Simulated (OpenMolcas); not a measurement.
# BH2O (SMILES B[O]), step by step, part 2 of 4

OpenMolcas 26.06.

**4. An energy scan at CASPT2(3,3)/ANO-RCC-VDZP (DKH2, ipea shift 0.25 Eh, pt2 variant SS) (run 3)**

File step3.inp:

```
* BH2O CASPT2
>>> COPY $CurrDir/step2.RasOrb $Project.RasOrb
>>> ForEach K in (1, 2, 3, 4, 5, 6, 7, 8, 9)
&GATEWAY
Coord
$CurrDir/point$K.xyz
Basis
ANO-RCC-VDZP
Group
NoSym
&SEWARD
&RASSCF
FileOrb
$Project.RasOrb
Spin
2
Nactel
3 0 0
Inactive
6
Ras2
3
OrbListing
Nothing
&CASPT2
Imaginary
0.2
Frozen
2
>>> EndDo
```

Run with:

```console
$ export MOLCAS_MEM=1860
$ pymolcas step3.inp > step3.log
```

What it wrote:

```text
--- Start Module: gateway ---

                                              &GATEWAY

                       available to each process: 1.9 GB of memory, 1 thread

++    Symmetry information:
      ---------------------

                    Character Table for C1

                             E
                    a        1  x, y, xy, Rz, z, xz, Ry, yz, Rx, I
--

++    Basis set information:
      ----------------------

      Basis set label: B.ANO-RCC...3S2P1D.

      Electronic valence basis set:
      ------------------
      Associated Effective Charge   5.000000 au
      Associated Actual Charge      5.000000 au
      Nuclear Model: Point charge

      Shell  nPrim  nBasis  Cartesian Spherical Contaminant
         s      14       3        X
         p       9       2        X
         d       5       1                 X

      Basis set label: O.ANO-RCC...3S2P1D.

      Electronic valence basis set:
      ------------------
      Associated Effective Charge   8.000000 au
      Associated Actual Charge      8.000000 au
      Nuclear Model: Point charge

      Shell  nPrim  nBasis  Cartesian Spherical Contaminant
         s      14       3        X
         p       9       2        X
         d       4       1                 X

      Basis set label: H.ANO-RCC...2S1P.

      Electronic valence basis set:
      ------------------
      Associated Effective Charge   1.000000 au
      Associated Actual Charge      1.000000 au
      Nuclear Model: Point charge

      Shell  nPrim  nBasis  Cartesian Spherical Contaminant
         s       8       2        X
         p       4       1        X
--

++    Molecular structure info:
      -------------------------

                    ************************************************
                    **** Cartesian Coordinates / bohr, angstrom ****
                    ************************************************

     Center  Label                x              y              z                     x              y              z
        1      B1               0.192066      -0.081978       0.102359              0.101637      -0.043381       0.054166
        2      O2               1.937536      -0.644019       1.279156              1.025300      -0.340800       0.676900
        3      H3              -1.794981      -1.173106       0.417376             -0.949863      -0.620781       0.220866
        4      H4               0.352693       1.597610      -1.444382              0.186637       0.845419      -0.764334

                    ***************************************
                    *    InterNuclear Distances / bohr    *
                    ***************************************

               1 B1            2 O2            3 H3            4 H4
    1 B1       0.000000
    2 O2       2.178854        0.000000
    3 H3       2.288701        3.867077        0.000000
    4 H4       2.288936        3.867077        3.969322        0.000000

                    *******************************************
                    *    InterNuclear Distances / angstrom    *
                    *******************************************

               1 B1            2 O2            3 H3            4 H4
    1 B1       0.000000
    2 O2       1.153000        0.000000
    3 H3       1.211128        2.046369        0.000000
    4 H4       1.211253        2.046369        2.100475        0.000000

                    **************************************
                    *    Valence Bond Angles / degree    *
                    **************************************
                          Atom centers                 Phi
                      2 O2       1 B1       3 H3       119.88
                      2 O2       1 B1       4 H4       119.87
                      3 H3       1 B1       4 H4       120.25
--

            Nuclear Potential Energy             27.11676369 au

--- Stop Module: gateway /rc=_RC_ALL_IS_WELL_ ---

--- Start Module: seward ---

                                              &SEWARD

                       available to each process: 1.9 GB of memory, 1 thread

               SEWARD will generate:
                  Multipole Moment integrals up to order  2
                  Kinetic Energy integrals
                  Nuclear Attraction integrals (point charge)
                  One-Electron Hamiltonian integrals
                  Velocity integrals
                  Relativistic Douglas-Kroll-Hess integrals:
                    - Parametrization         : EXP
                    - DKH order of Hamiltonian: 2
                    - DKH order of Properties : 0
                         - multipole moment operators
                         - electric potential operators
                         - contact operators
                  Orbital angular momentum around (  1.0907  -0.3713   0.7082 )
                  Velocity quadrupole around (  1.0907  -0.3713   0.7082 )
                  Atomic mean-field integrals
                  Two-Electron Repulsion integrals

                   Integrals are discarded if absolute value <: 1.00E-14
                   Integral cutoff threshold is set to       <: 1.00E-16

            Nuclear Potential Energy             27.11676369 au

      Basis set specifications :
      Symmetry species         a
      Basis functions           38

--- Stop Module: seward /rc=_RC_ALL_IS_WELL_ ---
--- Module seward spent 2 seconds ---

--- Start Module: rasscf ---

                                              &RASSCF

                       available to each process: 1.9 GB of memory, 1 thread

      Header of the ONEINT file:
      --------------------------

      OrdInt status: non-squared

[... 87 lines left out ...]
      Convergence after 10 iterations
[... 12 lines left out ...]
      conf/sym  111     Coeff  Weight
[... 14 lines left out ...]
      RASSCF energy for state  1                   -100.76483399
[... 42 lines left out ...]
      Dipole Moment (debye):
[... 115 lines left out ...]
      Imaginary shift                            0.20
[... 51 lines left out ...]
      Total energy:            -101.0024401543
[... 261 lines left out ...]
                                         RASSCF iterations: Energy and convergence statistics
[... 21 lines left out ...]
      energy=    -100.803892
[... 11 lines left out ...]
++    Final optimization conditions:
[... 17 lines left out ...]
      Von Neumann Entropy (Root   1) =  0.54504
[... 104 lines left out ...]
 ###    WARNING: User changed nr of frozen orbitals.                         ###
[... 89 lines left out ...]
      Reference energy:        -100.8038921859
[... 197 lines left out ...]
      Nuclear repulsion energy =   23.37384183
[... 88 lines left out ...]
      printout of CI-coefficients larger than  0.05 for root  1
[... 9 lines left out ...]
      *                                                    Final results                                                     *
[... 19 lines left out ...]
::    RASSCF root number  1 Total energy:   -100.80521958
[... 93 lines left out ...]
      Spin density orbitals for root   1 are written to the SPDORB.1 file
[... 99 lines left out ...]
  FINAL CASPT2 RESULT:
[... 30 lines left out ...]
::    CASPT2 Root  1     Total energy:   -101.02812409
[... 252 lines left out ...]
      Note: transformation to natural orbitals
[... 8 lines left out ...]
      Natural orbitals and occupation numbers for root  1
[... 20 lines left out ...]
      Final state energy(ies):
[... 95 lines left out ...]
      Natural orbitals for root   1 are written to the RASORB.1 file
[... 72 lines left out ...]
 Compute H0 matrices for state    1
[... 35 lines left out ...]
      Reference weight:           0.93184
[... 267 lines left out ...]
      Convergence after 16 iterations
[... 12 lines left out ...]
      conf/sym  111     Coeff  Weight
[... 15 lines left out ...]
      RASSCF energy for state  1                   -100.72990501
[... 42 lines left out ...]
      Dipole Moment (debye):
[... 117 lines left out ...]
      Imaginary shift                            0.20
[... 50 lines left out ...]
      Total energy:            -100.9417989016
[... 259 lines left out ...]
                                         RASSCF iterations: Energy and convergence statistics
[... 21 lines left out ...]
      energy=    -100.680475
[... 13 lines left out ...]
++    Final optimization conditions:
[... 17 lines left out ...]
      Von Neumann Entropy (Root   1) =  0.90708
[... 105 lines left out ...]
 ###    WARNING: User changed nr of frozen orbitals.                         ###
[... 87 lines left out ...]
      Reference energy:        -100.6804746061
[... 195 lines left out ...]
      Nuclear repulsion energy =   15.42172411
[... 88 lines left out ...]
      printout of CI-coefficients larger than  0.05 for root  1
[... 11 lines left out ...]
      *                                                    Final results                                                     *
[... 19 lines left out ...]
::    RASSCF root number  1 Total energy:   -100.64641833
[... 92 lines left out ...]
      Spin density orbitals for root   1 are written to the SPDORB.1 file
[... 96 lines left out ...]
  FINAL CASPT2 RESULT:
[... 30 lines left out ...]
::    CASPT2 Root  1     Total energy:   -100.84079885
[... 252 lines left out ...]
      Note: transformation to natural orbitals
[... 10 lines left out ...]
      Natural orbitals and occupation numbers for root  1
[... 20 lines left out ...]
      Final state energy(ies):
[... 94 lines left out ...]
      Natural orbitals for root   1 are written to the RASORB.1 file
[... 72 lines left out ...]
 Compute H0 matrices for state    1
[... 32 lines left out ...]
      Reference weight:           0.93947
[... 267 lines left out ...]
      Convergence after  9 iterations
[... 12 lines left out ...]
      conf/sym  111     Coeff  Weight
[... 16 lines left out ...]
      RASSCF energy for state  1                   -100.62683073
[... 42 lines left out ...]
      Dipole Moment (debye):
[... 23 lines left out ...]
      Total electronic spin=    1.000000
--

      LoProp population analysis for root number:  1
      -----------------------------------------------

++    LoProp analysis:
      ----------------

++    Static properties:
      ------------------

      LoProp Charges per center

                   B1       O2       H3       H4
      Nuclear      5.0000   8.0000   1.0000   1.0000
      Electronic  -4.9987  -8.0044  -0.9985  -0.9985

      Total        0.0013  -0.0044   0.0015   0.0015
--

      Natural Bond Order analysis for root number:  1

++    Natural Bond Order analysis
      ---------------------------
      Based on LoProp computed density
      -------------------------------------------------------------------------------------
      Atom A       Atom B       Bond Order
      -------------------------------------------------------------------------------------
      NBO located      0.995 non-bonded electrons on atom B1
      NBO located      1.000 non-bonded electrons on atom O2
      NBO located      1.000 non-bonded electrons on atom O2
      The remaining    5.339 electrons are to be considered as diffuse
--

--

      Average orbitals are written to the RASORB file
      Natural orbitals for root   1 are written to the RASORB.1 file
      Spin density orbitals for root   1 are written to the SPDORB.1 file

--- Stop Module: rasscf /rc=_RC_ALL_IS_WELL_ ---
--- Module rasscf spent 1 second ---

--- Start Module: caspt2 ---

                                              &CASPT2

                       available to each process: 1.9 GB of memory, 1 thread

 ###############################################################################
 ###    WARNING: User changed nr of frozen orbitals.                         ###
 ###############################################################################

++    Wave function specifications:
      -----------------------------

      Number of closed shell electrons           8
      Number of electrons in active shells       3
      Max number of holes in RAS1 space          0
      Max number of electrons in RAS3 space      0
      Number of inactive orbitals                4
      Number of active orbitals                  3
      Number of secondary orbitals              29
      Spin quantum number                      0.5
      State symmetry                             1
      Number of CSFs                             8
      Number of CASSCF root(s) available         1
      CASPT2 state passed to geometry opt.       1
      A file JOBMIX will be created
      This is a CASSCF or RASSCF reference function
--

++    Orbital specifications:
      -----------------------

      Symmetry species                           1
                                                 a
      Frozen orbitals                            2
      Inactive orbitals                          4
      Active orbitals                            3
      Secondary orbitals                        29
      Deleted orbitals                           0
      Number of basis functions                 38
--

++    CASPT2 specifications:
      ----------------------

      Type of calculation                        SS-CASPT2
      Fock operator                              state-specific
      IPEA shift                                 0.25
      Real shift                                 0.00
      Imaginary shift                            0.20
      The input orbitals will be transformed to quasi-canonical
--

--------------------------------------------------------------------------------
 Estimated memory requirements:
  POLY3 :                   250248
  RHS:                      263038
  SIGMA :                   270880
  PRPCTL:                        0
 Available workspace:    232489796

++ CASPT2 computation for group   1

********************************************************************************
 Multi-State initialization phase begins for group   1
--------------------------------------------------------------------------------
********************************************************************************
 Compute H0 matrices for state    1
--------------------------------------------------------------------------------
--------------------------------------------------------------------------------
 H0 matrices have been computed.

********************************************************************************
  CASPT2 EQUATION SOLUTION
--------------------------------------------------------------------------------

  Total nr of CASPT2 parameters:
   Before reduction:       25155
   After  reduction:       22994

 Variance of |WF0>:       0.6113502248

 The contributions to the second order correlation energy in atomic units.
-----------------------------------------------------------------------------------------------------------------------------
  IT.      VJTU        VJTI        ATVX        AIVX        VJAI        BVAT        BJAT        BJAI        TOTAL       RNORM
-----------------------------------------------------------------------------------------------------------------------------
   1    -0.000003   -0.000032   -0.000091   -0.023841   -0.014314   -0.007050   -0.054731   -0.080685   -0.180747    0.002135
   2    -0.000003   -0.000032   -0.000092   -0.023881   -0.014320   -0.007082   -0.054879   -0.080690   -0.180979    0.000136
   3    -0.000003   -0.000032   -0.000092   -0.023883   -0.014320   -0.007082   -0.054881   -0.080690   -0.180983    0.000018
   4    -0.000003   -0.000032   -0.000092   -0.023882   -0.014320   -0.007082   -0.054880   -0.080690   -0.180982    0.000002
-----------------------------------------------------------------------------------------------------------------------------

  FINAL CASPT2 RESULT:

      Reference energy:        -100.6268307298
      E2 (Non-variational):      -0.1809823105
      Shift correction:          -0.0010117400
      E2 (Variational):          -0.1819940505
      Total energy:            -100.8088247802
      Residual norm:              0.0000002348
      Reference weight:           0.94121

      Contributions to the CASPT2 correlation energy
      Active & Virtual Only:         -0.0071738625
      One Inactive Excited:          -0.0787657857
      Two Inactive Excited:          -0.0950426623

++ Denominators, etc.
--------------------------------------------------------------------------------------------------------------
 Report on small energy denominators, large coefficients, and large energy contributions.
CASE  SYMM ACTIVE-MIX  NON-ACTIVE INDICES          DENOMINATOR     RHS VALUE       COEFFICIENT     CONTRIBUTION
VJTU     1  Mu1.0001  In1.005                       0.27168736      0.00000000     -0.00000000     -0.00000000
VJTU     1  Mu1.0001  In1.006                       0.21595555     -0.00004903      0.00014992     -0.00000001
ATVX     1  Mu1.0001  Se1.010                       0.25338737     -0.00000000      0.00000001     -0.00000000
[... 19 lines of this table left out ...]
BJAIP    1  Se1.022 In1.006 Se1.022 In1.006         2.43939010      0.06540175     -0.02663170     -0.00174176
--

   (Skipping property calculation,
    use PROP keyword to activate)
--

  Total CASPT2 energies:
::    CASPT2 Root  1     Total energy:   -100.80882478

  A NEW JOBIPH FILE NAMED 'JOBMIX' IS PREPARED.
********************************************************************************
--- Stop Module: caspt2 /rc=_RC_ALL_IS_WELL_ ---

>>> END FOREACH

.##################.
.# Happy landing! #.
.##################.

    Timing: Wall=40.07 User=30.97 System=8.12
```

It took 41 s on 1 thread of AMD EPYC 7R43 (Zen 3), shared host; peak memory 0.38 GiB.

The scan, from its lowest point:

```tsv
O2–B1 (Å)	energy (kJ/mol)
1.153	78.0
1.281	0.0
1.409	10.6
1.602	95.6
1.858	237.2
2.178	387.5
2.562	502.4
3.075	565.9
3.844	586.3
```

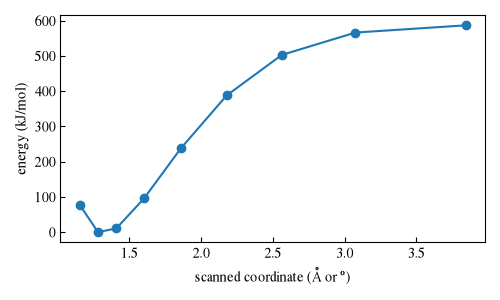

Energy along the scan.

(Part 2 of 4 ends here.)
